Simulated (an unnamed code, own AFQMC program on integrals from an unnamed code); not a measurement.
# The arsenic atom (quartet): AFQMC on the coupled-cluster ladder, def2-SVP, part 2 of 2

unnamed code, Gaussian basis, and an in-house AFQMC program on its integrals; all values are calculated; def2-SVP, frozen cores. Earlier steps stand in the parts before.

## Step 14: Phaseless AFQMC, CISD trial on UHF

It reads the integrals that the CCSD(T) run on this determinant wrote.

The run is started by

```console
> afqmc ham --method phaseless --trial cisd --walkers 4000 --populations 20 --least-time 60 --time-step 0.005 --steps-per-block 50 --equilibration-blocks 28 --max-blocks 4000 --target-error 8e-05 --factor-cut 1e-05 --start spin_pure --seed 3591 --release-times 0.24,0.5,1,1.5 --release-step 0.02 --release-every 3 --taylor-order 6
```

What it wrote:

```text
orbitals 18  electrons 4 1  factors 108 of 218
reference energy -2233.91692247 Eh
CCSD correlation -0.07117878 Eh in 9 cycles, weight of the determinant in the CISD state 0.9522
energy of the start -2233.988098 Eh
 block  time / (1/Eh)  mean weight  energy / Eh
     1     0.250  1.0000  -2233.988078
     2     0.500  1.0001  -2233.988278
     3     0.750  1.0000  -2233.988500
     4     1.000  1.0000  -2233.988755
     5     1.250  0.9999  -2233.988912
     6     1.500  0.9999  -2233.988994
     7     1.750  1.0000  -2233.989088
     8     2.000  1.0000  -2233.989118
     9     2.250  1.0000  -2233.989264
    10     2.500  1.0001  -2233.989325
    11     2.750  1.0000  -2233.989423
    12     3.000  1.0001  -2233.989306
    13     3.250  0.9999  -2233.989320
    14     3.500  0.9999  -2233.989401
    15     3.750  1.0000  -2233.989331
    16     4.000  0.9999  -2233.989404
    17     4.250  1.0001  -2233.989417
    18     4.500  1.0000  -2233.989405
    19     4.750  1.0000  -2233.989307
    20     5.000  1.0000  -2233.989328
    21     5.250  0.9999  -2233.989407
    22     5.500  1.0000  -2233.989435
    23     5.750  1.0002  -2233.989287
    24     6.000  1.0000  -2233.989288
    25     6.250  1.0000  -2233.989373
    26     6.500  1.0001  -2233.989259
    27     6.750  0.9999  -2233.989240
    28     7.000  1.0000  -2233.989248
    29     7.250  1.0000  -2233.989299
    30     7.500  1.0000  -2233.989311
    31     7.750  0.9999  -2233.989334
    32     8.000  0.9999  -2233.989348
    33     8.250  1.0001  -2233.989297
    34     8.500  0.9999  -2233.989287
    35     8.750  1.0000  -2233.989279
    36     9.000  0.9998  -2233.989418
    37     9.250  1.0000  -2233.989356
    38     9.500  1.0000  -2233.989272
    39     9.750  1.0000  -2233.989250
    40    10.000  1.0001  -2233.989190
    41    10.250  1.0001  -2233.989225
    42    10.500  0.9999  -2233.989238
    43    10.750  1.0000  -2233.989342
    44    11.000  1.0001  -2233.989339
    45    11.250  1.0000  -2233.989412
    46    11.500  1.0000  -2233.989312
    47    11.750  1.0000  -2233.989248
    48    12.000  1.0001  -2233.989360
    49    12.250  1.0001  -2233.989323
    50    12.500  1.0000  -2233.989346
    51    12.750  1.0001  -2233.989360
    52    13.000  1.0000  -2233.989300
    53    13.250  1.0000  -2233.989259
    54    13.500  1.0001  -2233.989273
    55    13.750  0.9999  -2233.989301
    56    14.000  1.0000  -2233.989258
    57    14.250  1.0001  -2233.989251
    58    14.500  0.9999  -2233.989282
    59    14.750  1.0000  -2233.989184
    60    15.000  1.0000  -2233.989349
    61    15.250  0.9999  -2233.989297
    62    15.500  1.0000  -2233.989377
    63    15.750  0.9999  -2233.989383
    64    16.000  1.0000  -2233.989379
    65    16.250  0.9999  -2233.989347
    66    16.500  0.9999  -2233.989346
    67    16.750  1.0000  -2233.989334
    68    17.000  1.0000  -2233.989347
    69    17.250  1.0000  -2233.989298
    70    17.500  1.0000  -2233.989323
    71    17.750  1.0000  -2233.989321
    72    18.000  0.9999  -2233.989316
    73    18.250  0.9999  -2233.989332
    74    18.500  1.0000  -2233.989344
    75    18.750  0.9999  -2233.989329
    76    19.000  0.9999  -2233.989320
    77    19.250  0.9998  -2233.989316
    78    19.500  1.0001  -2233.989352
error from the spread of 20 populations
released: time / (1/Eh)  energy / Eh  error  mean overlap
  0.24  -2233.989323  0.000013  1.0009
  0.50  -2233.989339  0.000011  0.9997
  1.00  -2233.989363  0.000008  0.9983
  1.50  -2233.989362  0.000009  0.9989
energy -2233.989313 +/- 0.000016 Eh
```

Hardware: 1 × NVIDIA H100 80GB HBM3 with 1 thread of AMD EPYC 7R13 (Zen 3), shared host.

Energy -60789.9461 ± 0.0004 eV. Caveats: constraint bias not in the error.

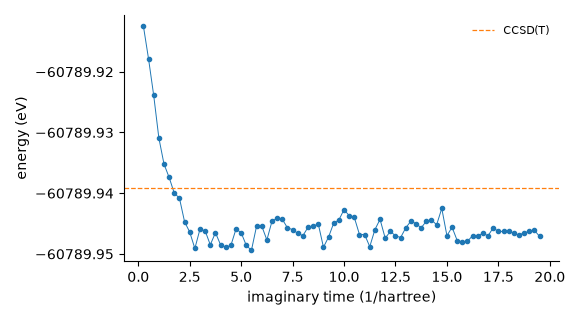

Block energies along the walk.

## Step 15: Phaseless AFQMC, single-determinant trial on UHF

It reads the integrals that the CCSD(T) run on this determinant wrote.

The run is started by

```console
> afqmc ham --method phaseless --trial hf --walkers 4000 --populations 20 --least-time 40 --time-step 0.005 --steps-per-block 20 --equilibration-blocks 112 --max-blocks 4000 --target-error 0.00042 --factor-cut 1e-05 --start spin_pure --seed 8036 --taylor-order 6
```

What it wrote:

```text
orbitals 18  electrons 4 1  factors 108 of 218
reference energy -2233.91692247 Eh
CCSD correlation -0.07117878 Eh in 9 cycles, weight of the determinant in the CISD state 0.9522
energy of the start -2233.916923 Eh
 block  time / (1/Eh)  mean weight  energy / Eh
     1     0.100  1.0002  -2233.927416
     2     0.200  1.0004  -2233.936166
     3     0.300  1.0004  -2233.943278
     4     0.400  1.0002  -2233.949429
     5     0.500  1.0003  -2233.954666
     6     0.600  1.0003  -2233.958589
     7     0.700  1.0004  -2233.962086
     8     0.800  1.0002  -2233.965300
     9     0.900  1.0002  -2233.968261
    10     1.000  1.0002  -2233.970682
    13     1.300  1.0003  -2233.976840
    17     1.700  1.0001  -2233.980658
    21     2.100  1.0001  -2233.983325
    25     2.500  1.0000  -2233.985625
    29     2.900  1.0000  -2233.986798
    33     3.300  1.0000  -2233.988502
    37     3.700  1.0000  -2233.987766
    41     4.100  0.9999  -2233.987569
    45     4.500  0.9999  -2233.989538
    49     4.900  1.0002  -2233.987261
    53     5.300  0.9999  -2233.988405
    57     5.700  0.9999  -2233.988452
    61     6.100  1.0000  -2233.987839
    65     6.500  0.9999  -2233.988250
    69     6.900  0.9999  -2233.987677
    73     7.300  1.0001  -2233.989025
    77     7.700  1.0001  -2233.989404
    81     8.100  1.0001  -2233.989620
    85     8.500  0.9999  -2233.987258
    89     8.900  1.0001  -2233.987547
    93     9.300  0.9998  -2233.986707
    97     9.700  0.9999  -2233.987003
   101    10.100  0.9999  -2233.990582
   105    10.500  1.0000  -2233.988676
   109    10.900  1.0000  -2233.988280
   113    11.300  0.9999  -2233.987889
   117    11.700  0.9999  -2233.989789
   121    12.100  0.9999  -2233.990423
   125    12.500  1.0001  -2233.991473
   129    12.900  1.0001  -2233.990866
   133    13.300  0.9998  -2233.991246
   137    13.700  1.0001  -2233.989016
   141    14.100  1.0000  -2233.988793
   145    14.500  0.9999  -2233.991313
   149    14.900  1.0001  -2233.990663
   153    15.300  1.0001  -2233.990025
   157    15.700  1.0000  -2233.990668
   161    16.100  0.9999  -2233.988358
   165    16.500  1.0000  -2233.988237
   169    16.900  1.0001  -2233.989887
   173    17.300  1.0000  -2233.990472
   177    17.700  1.0000  -2233.991673
   181    18.100  1.0001  -2233.990844
   185    18.500  1.0000  -2233.991157
   189    18.900  1.0001  -2233.991998
error from the spread of 20 populations
energy -2233.990238 +/- 0.000417 Eh
```

Energy -60789.9712 ± 0.0113 eV. Caveats: constraint bias not in the error.

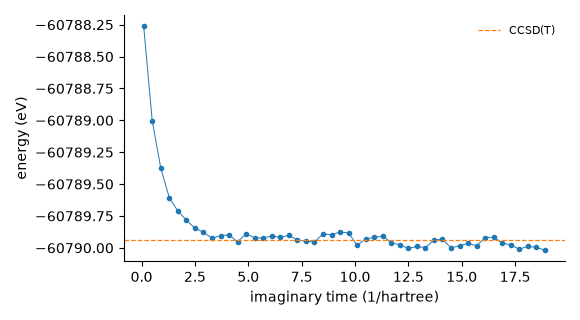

Block energies along the walk.

## Step 16: Free-projection AFQMC, CISD trial on UHF

It reads the integrals that the CCSD(T) run on this determinant wrote.

The run is started by

```console
> afqmc ham --method free --trial cisd --walkers 4000 --time-step 0.03 --max-blocks 4000 --target-error 0.00017 --factor-cut 1e-05 --seed 3152 --times 0,0.3,0.6,1.2,1.8,2.4,3.6,4.8,6 --taylor-order 8
```

What it wrote:

```text
orbitals 18  electrons 4 1  factors 108 of 218
reference energy -2233.91692247 Eh
CCSD correlation -0.07117878 Eh in 9 cycles, weight of the determinant in the CISD state 0.9522
repeat  energy at the last time / Eh  error
    10  -2233.989351  0.000021
    20  -2233.989359  0.000013
    30  -2233.989352  0.000011
time / (1/Eh)  energy / Eh  error  mean overlap
  0.00  -2233.988104  0.000002  1.0502
  0.30  -2233.988809  0.000003  1.0495
  0.60  -2233.989102  0.000005  1.0489
  1.20  -2233.989297  0.000004  1.0489
  1.80  -2233.989340  0.000007  1.0478
  2.40  -2233.989357  0.000007  1.0456
  3.60  -2233.989374  0.000008  1.0438
  4.80  -2233.989354  0.000009  1.0470
  6.00  -2233.989350  0.000011  1.0490
energy -2233.989350 +/- 0.000011 Eh
```

Energy -60789.9471 ± 0.0003 eV. Caveats: remainder of the start not in the error.

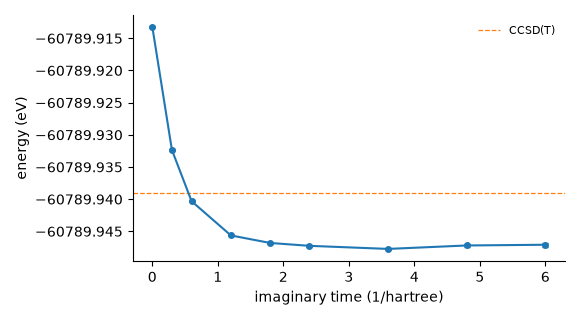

Energy against projection time, with error bars.

## Step 17: AFQMC on the ladder

The full CI on restricted orbitals is not used as the yardstick for these unrestricted rows.

On the UHF determinant, counted from CCSDTQ (a yardstick, not exact):

```
                                                              level  energy (eV)  from CCSDTQ (kJ/mol)  statistical error (kJ/mol)
                                                                 HF  -60787.9762                +190.2                                  
                                                                MP2  -60789.5098                 +42.2                                  
                                                               CCSD  -60789.9131                  +3.3                                  
                                                            CCSD(T)  -60789.9391                  +0.8                                  
                                                           CCSDT(Q)  -60789.9466                   0.0                                  
                                                             CCSDTQ  -60789.9471                   0.0                                  
              Phaseless AFQMC, CISD trial, step 0.005, 4000 walkers  -60789.9461                  +0.1                         0.0
Phaseless AFQMC, single-determinant trial, step 0.005, 4000 walkers  -60789.9712                  -2.3                         1.1
         Free-projection AFQMC, CISD trial, step 0.03, 4000 walkers  -60789.9471                   0.0                         0.0
```

The functionals' totals stand on their own zeros and serve differences with other points: PBE -60822.752 eV; r2SCAN -60831.887 eV; PBE0 -60824.640 eV; B3LYP -60833.032 eV; wB97M-V -60828.697 eV; B2PLYP -60820.698 eV.

## Step 18: What came out

What follows sums up all 2 parts.

| quantity | value |
| --- | --- |
| CCSD(T) on UHF from CCSDTQ | +0.8 kJ/mol |
| Phaseless AFQMC, CISD trial on UHF from CCSDTQ | +0.1 ± 0.0 kJ/mol |
| Phaseless AFQMC, single-determinant trial on UHF from CCSDTQ | -2.3 ± 1.1 kJ/mol |
| Free-projection AFQMC, CISD trial on UHF from CCSDTQ | 0.0 ± 0.0 kJ/mol |

On UHF the phaseless walk with the CISD trial lies +0.1 kJ/mol from CCSDTQ, within three error bars. Free projection has no constraint; at the last time it gives 0.0 ± 0.0 kJ/mol, and from a start that isn't spin pure other spins can mix in. Error bars are statistical and leave out the constraint, the time step and what remains of the start.
